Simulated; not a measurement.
# Pair distributions of amorphous 62Al₂O₃–38TiO₂ (mol %)

Amorphous 62Al₂O₃–38TiO₂ (mol %) at 3.20 g/cm³. 102 atoms were held at 5000 K as a melt, then quenched to 300 K at 50 K/ps, with the pair potential of Pedone and co-workers (2006). After that cell and atoms were relaxed with PBE. g(r) compares the number of pairs at each distance with that of a uniform spread of atoms; distances are smeared by 0.07 Å.

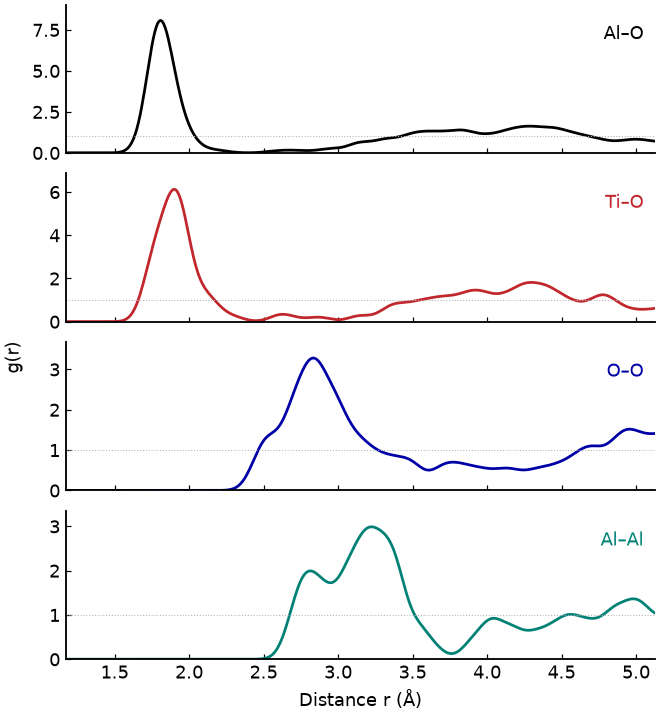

**Which pair of atoms stands closest, and where is its first peak?** Al–O, at 1.81 Å.

**How many O neighbours has an Al atom, and does the number depend on a cutoff?** The Al–O bonds average 1.84 Å, with a spread of 0.09 Å. Any cutoff between 2.24 and 2.56 Å counts the same neighbours: 4.53 for each Al atom on average.

Unless a measurement is named, the values are calculated.

Measured cost: 7.1 min on 4 threads of Arm Neoverse V1, shared host (cell relaxation, PBE, Ti3Al10O21, 102 atoms, k-mesh 1×1×1, cutoff 420 eV).
